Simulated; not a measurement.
# H9N3OSi2: molecular dynamics

The plan is to follow the molecule's vibrations and see whether its bonds hold. The start is relaxed first. Runs: 100 steps of 1 fs at constant energy, with velocities drawn for 300 K; 100 steps of 0.25 fs under a Langevin thermostat at 1000 K; 100 steps of 0.5 fs at constant energy, with velocities drawn for 2000 K. SMILES of the start: N[Si](N)(N)O[SiH3].

All numbers below are computed with an electronic-structure code (RKS B3LYP/6-31G*).

## Step 1: The starting structure

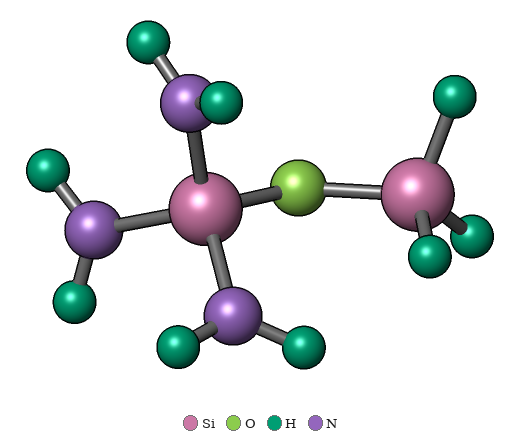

Start, viewed from a chosen angle; silicon pink, oxygen green, hydrogen teal, nitrogen purple.

Coordinates:

```xyz
15

Si    0.0000    0.0000    0.0000
O     0.0000    0.0000    1.6800
Si   -1.3147   -0.4067    2.6436
H    -2.2390   -1.2403    1.8804
H    -0.8506   -1.1432    3.8157
H    -1.9987    0.8095    3.0733
N     1.7163    0.0000   -0.6061
H     2.2145   -0.9180   -0.7868
H     2.2175    0.9180   -0.7783
N    -0.8572    1.4851   -0.6061
H    -1.8773    1.4300   -0.8888
H    -0.3367    2.4058   -0.6766
N    -0.8572   -1.4851   -0.6061
H    -1.3922   -2.1014    0.0704
H    -0.8219   -1.7344   -1.6357
```

## Step 2: Preparing the start

File input.yaml:

```yaml
crystal:
  periodic: [false, false, false]
  atoms:
    - { symbol: Si, position_ang: [0.0, 0.0, 0.0] }
    - { symbol: O, position_ang: [0.0, 0.0, 1.68] }
    - { symbol: Si, position_ang: [-1.3147, -0.4067, 2.6436] }
    - { symbol: H, position_ang: [-2.239, -1.2403, 1.8804] }
    - { symbol: H, position_ang: [-0.8506, -1.1432, 3.8157] }
    - { symbol: H, position_ang: [-1.9987, 0.8095, 3.0733] }
    - { symbol: "N", position_ang: [1.7163, 0.0, -0.6061] }
    - { symbol: H, position_ang: [2.2145, -0.918, -0.7868] }
    - { symbol: H, position_ang: [2.2175, 0.918, -0.7783] }
    - { symbol: "N", position_ang: [-0.8572, 1.4851, -0.6061] }
    - { symbol: H, position_ang: [-1.8773, 1.43, -0.8888] }
    - { symbol: H, position_ang: [-0.3367, 2.4058, -0.6766] }
    - { symbol: "N", position_ang: [-0.8572, -1.4851, -0.6061] }
    - { symbol: H, position_ang: [-1.3922, -2.1014, 0.0704] }
    - { symbol: H, position_ang: [-0.8219, -1.7344, -1.6357] }
basis:
  gaussian: { orbitals: "6-31G*" }
hamiltonian:
  xc: b3lyp
relax:
  f_tol: 0.02
  max_steps: 40
```

On the command line:

```bash
$ dft run input.yaml --threads 2 --pin off --max-ram 3072MiB --backend cpu --events-out ev --progress --plain --runs-dir out
```

Output, cut to the lines that bear on the results:

```text
Warning: RAYON_NUM_THREADS=2 ignored (pool sized by the plan → 2); use --threads N
[...]
Functional definition: B3LYP
[...]
1277 factors; integrals over basis functions are off by at most 5.1e-4 eV
[...]
mean field -22422.37755140 eV, -824.0071765804 hartree, gradient 4.3e-5 eV, S^2 0.000000; 0 other end points of the search recorded, 0 dependent functions left out
[...]
reference -22422.37783452 eV, -824.0071869850 hartree; 33, 33 occupied and 83, 83 virtual orbitals, 1277 factors
relax step   1: F+E_penalty+E_count = -22422.37755140 eV  Δ(F+E_penalty+E_count) = +0.000e0 eV  max|allowed force component| = 2.084e0 eV/Å  Δτ_max = 0.0000 Å  (26 SCF iters, accepted)
[...]
relax step  10: F+E_penalty+E_count = -22423.49389685 eV  Δ(F+E_penalty+E_count) = -1.264e-2 eV  max|allowed force component| = 1.589e-1 eV/Å  Δτ_max = 0.2000 Å  (28 SCF iters, accepted)
[...]
relax step  11: F+E_penalty+E_count = -22423.50747518 eV  Δ(F+E_penalty+E_count) = -1.358e-2 eV  max|allowed force component| = 6.908e-1 eV/Å  Δτ_max = 0.2000 Å  (28 SCF iters, accepted)
[...]
relax step  12: F+E_penalty+E_count = -22423.55000267 eV  Δ(F+E_penalty+E_count) = -4.253e-2 eV  max|allowed force component| = 3.717e-1 eV/Å  Δτ_max = 0.2000 Å  (29 SCF iters, accepted)
[...]
1277 factors; integrals over basis functions are off by at most 7.2e-4 eV
[...]
mean field -22423.55607561 eV, -824.0504865466 hartree, gradient 9.0e-6 eV, S^2 0.000000; 0 other end points of the search recorded, 0 dependent functions left out
[...]
```

## Step 3: More of the same log: start relaxed

Output, continued:

```text
reference -22423.55636266 eV, -824.0504970954 hartree; 33, 33 occupied and 83, 83 virtual orbitals, 1277 factors
relax step  13: F+E_penalty+E_count = -22423.55607561 eV  Δ(F+E_penalty+E_count) = -6.073e-3 eV  max|allowed force component| = 2.676e-1 eV/Å  Δτ_max = 0.1099 Å  (28 SCF iters, accepted)
these checks for a lower state are left out or cut short: starts, cluster_reference, orbital_swaps, neighbouring_geometries, increment
1277 factors; integrals over basis functions are off by at most 7.4e-4 eV
mean field -22423.56056040 eV, -824.0506513595 hartree, gradient 8.9e-5 eV, S^2 0.000000; 0 other end points of the search recorded, 0 dependent functions left out
the calculation of the forces begins
reference -22423.56084761 eV, -824.0506619143 hartree; 33, 33 occupied and 83, 83 virtual orbitals, 1277 factors
relax step  14: F+E_penalty+E_count = -22423.56056040 eV  Δ(F+E_penalty+E_count) = -4.485e-3 eV  max|allowed force component| = 2.995e-2 eV/Å  Δτ_max = 0.0651 Å  (26 SCF iters, accepted)
these checks for a lower state are left out or cut short: starts, cluster_reference, orbital_swaps, neighbouring_geometries, increment
1277 factors; integrals over basis functions are off by at most 7.5e-4 eV
mean field -22423.56035654 eV, -824.0506438676 hartree, gradient 8.8e-5 eV, S^2 0.000000; 0 other end points of the search recorded, 0 dependent functions left out
the calculation of the forces begins
reference -22423.56064312 eV, -824.0506543995 hartree; 33, 33 occupied and 83, 83 virtual orbitals, 1277 factors
relax step  15: F+E_penalty+E_count = -22423.56035654 eV  Δ(F+E_penalty+E_count) = +2.039e-4 eV  max|allowed force component| = 8.166e-2 eV/Å  Δτ_max = 0.0481 Å  (27 SCF iters, rejected (line search))
these checks for a lower state are left out or cut short: starts, cluster_reference, orbital_swaps, neighbouring_geometries, increment
1277 factors; integrals over basis functions are off by at most 7.4e-4 eV
mean field -22423.56105808 eV, -824.0506696488 hartree, gradient 8.9e-5 eV, S^2 0.000000; 0 other end points of the search recorded, 0 dependent functions left out
the calculation of the forces begins
reference -22423.56134507 eV, -824.0506801957 hartree; 33, 33 occupied and 83, 83 virtual orbitals, 1277 factors
relax step  16: F+E_penalty+E_count = -22423.56105808 eV  Δ(F+E_penalty+E_count) = -4.977e-4 eV  max|allowed force component| = 4.059e-2 eV/Å  Δτ_max = 0.0238 Å  (26 SCF iters, accepted)
these checks for a lower state are left out or cut short: starts, cluster_reference, orbital_swaps, neighbouring_geometries, increment
1277 factors; integrals over basis functions are off by at most 7.6e-4 eV
mean field -22423.56158583 eV, -824.0506890433 hartree, gradient 5.8e-6 eV, S^2 0.000000; 0 other end points of the search recorded, 0 dependent functions left out
the calculation of the forces begins
reference -22423.56187245 eV, -824.0506995763 hartree; 33, 33 occupied and 83, 83 virtual orbitals, 1277 factors
relax step  17: F+E_penalty+E_count = -22423.56158583 eV  Δ(F+E_penalty+E_count) = -5.278e-4 eV  max|allowed force component| = 3.406e-2 eV/Å  Δτ_max = 0.0719 Å  (29 SCF iters, accepted)
these checks for a lower state are left out or cut short: starts, cluster_reference, orbital_swaps, neighbouring_geometries, increment
1277 factors; integrals over basis functions are off by at most 7.6e-4 eV
mean field -22423.56168865 eV, -824.0506928220 hartree, gradient 9.0e-5 eV, S^2 0.000000; 0 other end points of the search recorded, 0 dependent functions left out
the calculation of the forces begins
reference -22423.56197513 eV, -824.0507033498 hartree; 33, 33 occupied and 83, 83 virtual orbitals, 1277 factors
relax step  18: F+E_penalty+E_count = -22423.56168865 eV  Δ(F+E_penalty+E_count) = -1.028e-4 eV  max|allowed force component| = 3.643e-2 eV/Å  Δτ_max = 0.0348 Å  (26 SCF iters, accepted)
these checks for a lower state are left out or cut short: starts, cluster_reference, orbital_swaps, neighbouring_geometries, increment
1277 factors; integrals over basis functions are off by at most 7.6e-4 eV
mean field evaluation 128: about -22423.5617 eV, gradient 2.6e-1 eV
mean field -22423.56206372 eV, -824.0507066054 hartree, gradient 2.7e-5 eV, S^2 0.000000; 0 other end points of the search recorded, 0 dependent functions left out
the calculation of the forces begins
reference -22423.56235015 eV, -824.0507171315 hartree; 33, 33 occupied and 83, 83 virtual orbitals, 1277 factors
relax step  19: F+E_penalty+E_count = -22423.56206372 eV  Δ(F+E_penalty+E_count) = -3.751e-4 eV  max|allowed force component| = 1.767e-2 eV/Å  Δτ_max = 0.0114 Å  (23 SCF iters, accepted)
these checks for a lower state are left out or cut short: starts, cluster_reference, orbital_swaps, neighbouring_geometries, increment
1277 factors; integrals over basis functions are off by at most 7.6e-4 eV
mean field -22423.56221553 eV, -824.0507121844 hartree, gradient 2.2e-5 eV, S^2 0.000000; 0 other end points of the search recorded, 0 dependent functions left out
the calculation of the forces begins
reference -22423.56250180 eV, -824.0507227044 hartree; 33, 33 occupied and 83, 83 virtual orbitals, 1277 factors
relax step  20: F+E_penalty+E_count = -22423.56221553 eV  Δ(F+E_penalty+E_count) = -1.518e-4 eV  max|allowed force component| = 1.054e-2 eV/Å  Δτ_max = 0.0213 Å  (22 SCF iters, accepted)
these checks for a lower state are left out or cut short: starts, cluster_reference, orbital_swaps, neighbouring_geometries, increment
1277 factors; integrals over basis functions are off by at most 7.7e-4 eV
mean field -22423.56232641 eV, -824.0507162590 hartree, gradient 1.8e-5 eV, S^2 0.000000; 0 other end points of the search recorded, 0 dependent functions left out
the calculation of the forces begins
reference -22423.56261237 eV, -824.0507267681 hartree; 33, 33 occupied and 83, 83 virtual orbitals, 1277 factors
relax step  21: F+E_penalty+E_count = -22423.56232641 eV  Δ(F+E_penalty+E_count) = -1.109e-4 eV  max|allowed force component| = 1.015e-2 eV/Å  Δτ_max = 0.0320 Å  (22 SCF iters, accepted)
these checks for a lower state are left out or cut short: starts, cluster_reference, orbital_swaps, neighbouring_geometries, increment
1277 factors; integrals over basis functions are off by at most 7.7e-4 eV
mean field -22423.56239274 eV, -824.0507186968 hartree, gradient 1.7e-5 eV, S^2 0.000000; 0 other end points of the search recorded, 0 dependent functions left out
the calculation of the forces begins
reference -22423.56267842 eV, -824.0507291952 hartree; 33, 33 occupied and 83, 83 virtual orbitals, 1277 factors
relax step  22: F+E_penalty+E_count = -22423.56239274 eV  Δ(F+E_penalty+E_count) = -6.633e-5 eV  max|allowed force component| = 1.175e-2 eV/Å  Δτ_max = 0.0272 Å  (22 SCF iters, accepted)
1277 factors; integrals over basis functions are off by at most 7.7e-4 eV
mean field evaluation 160: about -22423.5624 eV, gradient 9.5e-2 eV
mean field -22423.56239274 eV, -824.0507186968 hartree, gradient 1.7e-5 eV, S^2 0.000000; 1 other end points of the search recorded, 0 dependent functions left out
the calculation of the forces begins
reference -22423.56267842 eV, -824.0507291952 hartree; 33, 33 occupied and 83, 83 virtual orbitals, 1277 factors
Total energy: -22423.56267842 eV, -824.0507291952 hartree
Atom 0 at    -0.133615    -0.192482    -0.153808 Å, force    -0.000335    -0.001202    -0.011748 eV/Å
Atom 1 at    -0.301657    -0.704033     1.421853 Å, force     0.000461    -0.008106     0.001571 eV/Å
Atom 2 at    -1.209686    -0.267143     2.727975 Å, force     0.000962     0.006538     0.009572 eV/Å
Atom 3 at    -2.669138    -0.295033     2.427422 Å, force     0.003023    -0.000294     0.000809 eV/Å
Atom 4 at    -0.934106    -1.231592     3.824748 Å, force    -0.001462    -0.003562    -0.000275 eV/Å
Atom 5 at    -0.868281     1.101702     3.207979 Å, force    -0.002444    -0.000477    -0.003737 eV/Å
Atom 6 at     1.537868     0.240005    -0.251861 Å, force     0.002077     0.000255     0.003664 eV/Å
Atom 7 at     2.197089    -0.280572     0.314281 Å, force    -0.000994     0.000627    -0.001872 eV/Å
Atom 8 at     1.941695     0.481484    -1.148885 Å, force    -0.004282    -0.000545     0.001050 eV/Å
Atom 9 at    -0.989565     1.209531    -0.646323 Å, force     0.006512    -0.005570    -0.002029 eV/Å
Atom 10 at    -1.981090     1.177947    -0.840846 Å, force    -0.005730     0.001508    -0.002521 eV/Å
Atom 11 at    -0.667071     2.133923    -0.394502 Å, force    -0.000180     0.005466     0.001429 eV/Å
Atom 12 at    -0.828182    -1.480136    -1.077365 Å, force     0.001756     0.003648    -0.001898 eV/Å
Atom 13 at    -0.705926    -2.428447    -0.742807 Å, force    -0.000826     0.000107     0.004156 eV/Å
Atom 14 at    -0.785534    -1.445853    -2.088962 Å, force     0.001462     0.001608     0.001827 eV/Å
Dipole moment:     0.120711    -0.011421    -0.342959 e Å
```

Wall time 1.8 min (2 threads of Arm Neoverse V2, shared host); peak memory 0.3 GiB.

Step by step:

```
step  energy from step 1 (eV)  largest force component (eV/Å)
   1                   0.0000                          2.0842
   2                  -0.7739                          1.1693
   3                  -0.9579                          0.5398
   4                  -1.0143                          0.4524
   5                  -1.0639                          0.4104
  6x                  -1.0543                          0.9671
   7                  -1.0870                          0.1695
   8                  -1.1006                          0.2551
   9                  -1.1037                          0.1971
  10                  -1.1163                          0.1589
  11                  -1.1299                          0.6908
  12                  -1.1725                          0.3717
  13                  -1.1785                          0.2676
  14                  -1.1830                          0.0299
 15x                  -1.1828                          0.0817
  16                  -1.1835                          0.0406
  17                  -1.1840                          0.0341
  18                  -1.1841                          0.0364
  19                  -1.1845                          0.0177
  20                  -1.1847                          0.0105
  21                  -1.1848                          0.0101
  22                  -1.1848                          0.0117
```

Step 1 is the start. 2 steps were tried and not accepted (6, 15; marked x where the table lists them).

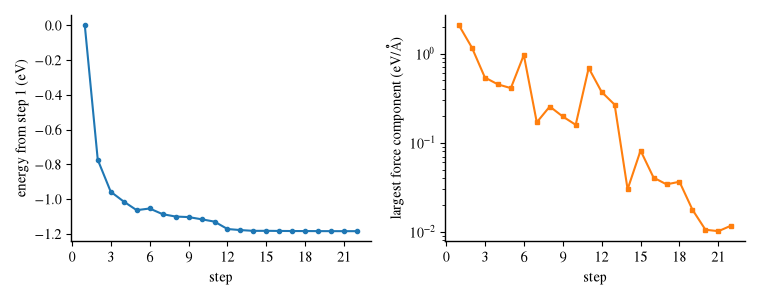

Energy and largest force along the relaxation.

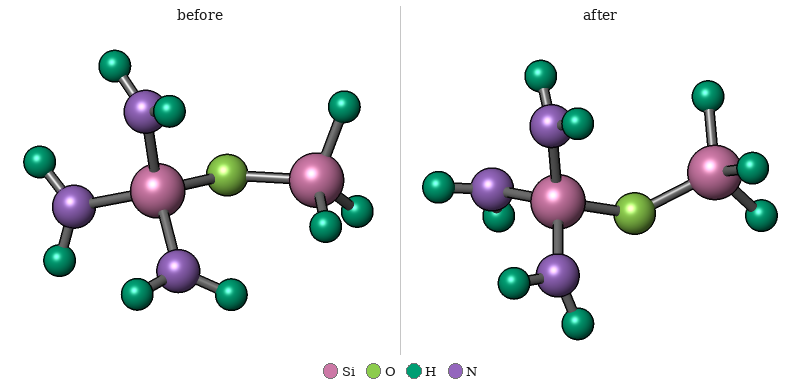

The structure before (left) and after (right), drawn at the same scale.

After: Bond lengths: Si1–O2 1.665 Å, O2–Si3 1.650 Å, Si3–H4 1.490 Å, Si3–H5 1.486 Å, Si3–H6 1.490 Å, Si1–N7 1.729 Å, N7–H8 1.013 Å, N7–H9 1.013 Å, Si1–N10 1.715 Å, N10–H11 1.011 Å, N10–H12 1.011 Å, Si1–N13 1.730 Å, N13–H14 1.013 Å, N13–H15 1.013 Å. Angles (14 of 22 angles, heavy atoms first): Si1–O2–Si3 136.3°, O2–Si1–N7 103.2°, O2–Si1–N10 118.2°, O2–Si1–N13 103.6°, N7–Si1–N10 105.2°, N7–Si1–N13 122.9°, N10–Si1–N13 104.8°, O2–Si3–H4 112.0°, O2–Si3–H5 108.1°, O2–Si3–H6 111.9°, Si1–N7–H8 118.0°, Si1–N7–H9 119.7°, Si1–N10–H11 121.3°, Si1–N10–H12 121.1°.

## Step 4: Run 1

100 steps of 1 fs at constant energy, with velocities drawn for 300 K, from the relaxed start.

File input.yaml:

```yaml
crystal:
  periodic: [false, false, false]
  atoms:
    - { symbol: Si, position_ang: [-0.133615, -0.192482, -0.153808] }
    - { symbol: O, position_ang: [-0.301657, -0.704033, 1.421853] }
    - { symbol: Si, position_ang: [-1.209686, -0.267143, 2.727975] }
    - { symbol: H, position_ang: [-2.669138, -0.295033, 2.427422] }
    - { symbol: H, position_ang: [-0.934106, -1.231592, 3.824748] }
    - { symbol: H, position_ang: [-0.868281, 1.101702, 3.207979] }
    - { symbol: "N", position_ang: [1.537868, 0.240005, -0.251861] }
    - { symbol: H, position_ang: [2.197089, -0.280572, 0.314281] }
    - { symbol: H, position_ang: [1.941695, 0.481484, -1.148885] }
    - { symbol: "N", position_ang: [-0.989565, 1.209531, -0.646323] }
    - { symbol: H, position_ang: [-1.98109, 1.177947, -0.840846] }
    - { symbol: H, position_ang: [-0.667071, 2.133923, -0.394502] }
    - { symbol: "N", position_ang: [-0.828182, -1.480136, -1.077365] }
    - { symbol: H, position_ang: [-0.705926, -2.428447, -0.742807] }
    - { symbol: H, position_ang: [-0.785534, -1.445853, -2.088962] }
basis:
  gaussian: { orbitals: "6-31G*" }
hamiltonian:
  xc: b3lyp
md:
  timestep: 1.0
  n_steps: 100
  ensemble: nve
  temperature: 300.0
  initial_velocities: maxwell_boltzmann
  seed: 566862
```

On the command line:

```bash
$ dft run input.yaml --threads 2 --pin off --max-ram 3072MiB --backend cpu --events-out ev --progress --plain --runs-dir out
```

Output, cut to the lines that bear on the results:

```text
Warning: RAYON_NUM_THREADS=2 ignored (pool sized by the plan → 2); use --threads N
[...]
Functional definition: B3LYP
[...]
1273 factors; integrals over basis functions are off by at most 7.6e-4 eV
[...]
mean field -22423.56243486 eV, -824.0507202444 hartree, gradient 7.1e-6 eV, S^2 0.000000; 0 other end points of the search recorded, 0 dependent functions left out
[...]
md step    36: t =    36.00 fs  T =   138.1 K  F+E_penalty+E_count = -22423.28619803 eV  E_kin = 0.231997 eV  conserved = -22423.05420122 eV  (29 SCF iters)
[...]
md step    47: t =    47.00 fs  T =   142.7 K  F+E_penalty+E_count = -22423.29170863 eV  E_kin = 0.239840 eV  conserved = -22423.05186902 eV  (30 SCF iters)
md step    48: t =    48.00 fs  T =   142.9 K  F+E_penalty+E_count = -22423.29108297 eV  E_kin = 0.240094 eV  conserved = -22423.05098882 eV  (30 SCF iters)
```

## Step 5: The output, continued: dynamics from the start

Output, continued, cut to the lines that bear on the results:

```text
md step    49: t =    49.00 fs  T =   159.0 K  F+E_penalty+E_count = -22423.31893469 eV  E_kin = 0.267119 eV  conserved = -22423.05181598 eV  (29 SCF iters)
[...]
md step    62: t =    62.00 fs  T =   197.7 K  F+E_penalty+E_count = -22423.38476131 eV  E_kin = 0.332230 eV  conserved = -22423.05253108 eV  (29 SCF iters)
[...]
Atom 11 at    -0.355497     2.125511    -0.759621 Å, force    -0.137727     0.344654     0.046343 eV/Å
Atom 12 at    -0.934544    -1.440050    -0.821431 Å, force     0.160884     0.732896     1.196441 eV/Å
Atom 13 at    -0.625765    -2.376689    -0.702655 Å, force     0.178608    -0.896620     0.051242 eV/Å
Atom 14 at    -1.237847    -1.247596    -1.741564 Å, force    -0.413543     0.020423    -1.188326 eV/Å
Dipole moment:     0.130093    -0.235873    -0.237114 e Å
```

Wall time 8 min (2 threads of Arm Neoverse V2, shared host); peak memory 0.29 GiB.

## Step 6: Frames and traces

The trajectory, every 4 steps (energies from step 0):

```
time (fs)  T (K)  potential energy change (meV/atom)  total energy change (meV/atom)
      0.0    300                                 0.0                            0.00
      4.0    221                                 9.2                            0.35
      8.0    216                                 9.7                            0.31
     12.0    165                                15.7                            0.54
     16.0    145                                17.9                            0.57
     20.0    156                                16.6                            0.45
     24.0    123                                20.2                            0.36
     28.0    134                                18.9                            0.28
     32.0    151                                16.9                            0.25
     36.0    138                                18.4                            0.27
     40.0    140                                18.4                            0.41
     44.0    158                                16.3                            0.37
     48.0    143                                18.1                            0.49
     52.0    203                                11.1                            0.24
     56.0    148                                17.4                            0.42
     60.0    201                                11.4                            0.26
     64.0    198                                11.8                            0.36
     68.0    185                                13.3                            0.44
     72.0    202                                11.4                            0.44
     76.0    161                                16.0                            0.47
     80.0    182                                13.5                            0.29
     84.0    170                                14.9                            0.31
     88.0    158                                16.1                            0.24
     92.0    161                                15.9                            0.28
     96.0    150                                17.2                            0.38
    100.0    129                                19.8                            0.59
```

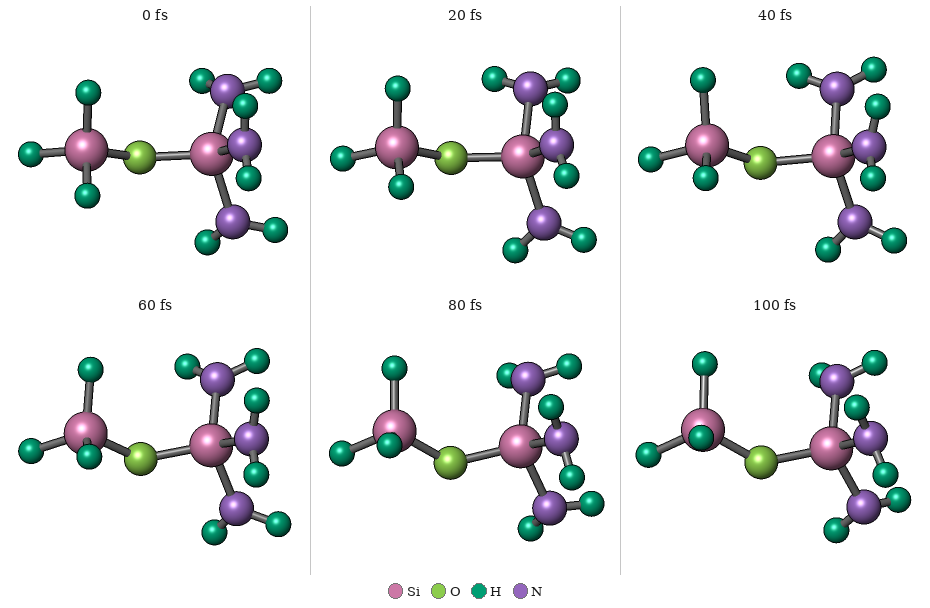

The system at six times, viewed from a free direction. Sticks join atoms within a bonding distance in each frame.

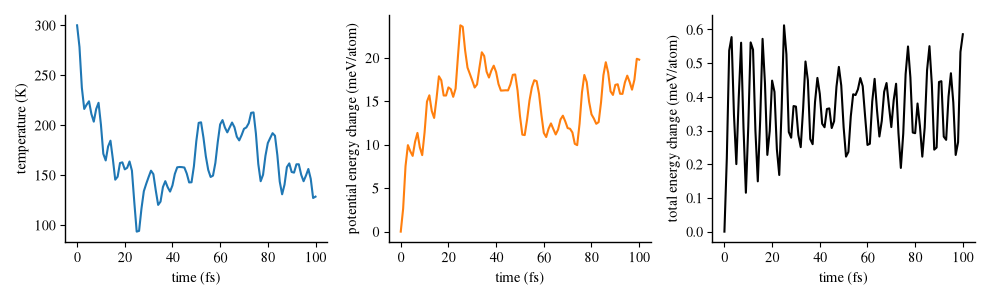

Time series of the run, each on its own scale.

(Continued in part 2 of 3.)
